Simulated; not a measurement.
# Amorphous Al₂O₃: distribution of bond angles

Amorphous Al₂O₃ at 3.05 g/cm³. 130 atoms were melted at 4500 K with the pair potential of Pedone and co-workers (2006) and cooled to 300 K at 10 K/ps. After that the atoms were relaxed with revPBE in the fixed cell.

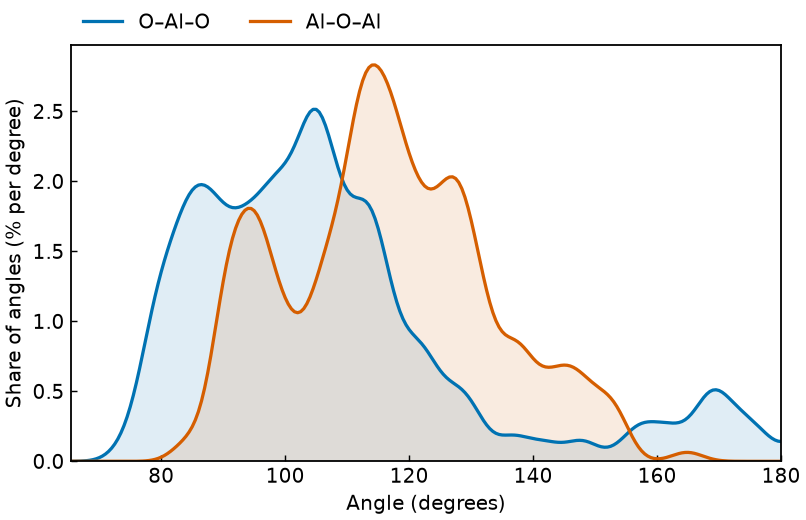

The O–Al–O angles average 107.4° with a standard deviation of 23.2°; 56 % of the Al atoms have four neighbours, 31 % five and 13 % six, counted to 2.3 Å. The Al–O–Al angles average 116.5° with a standard deviation of 16.5°. The curves are smoothed by 2.5°.

Values given without a source come from calculations.

The run (relaxation of atoms, revPBE, Al2O3, 130 atoms, k-mesh 1×1×1, cutoff 420 eV) took 1.7 min on 4 threads of Arm Neoverse V1, shared host.
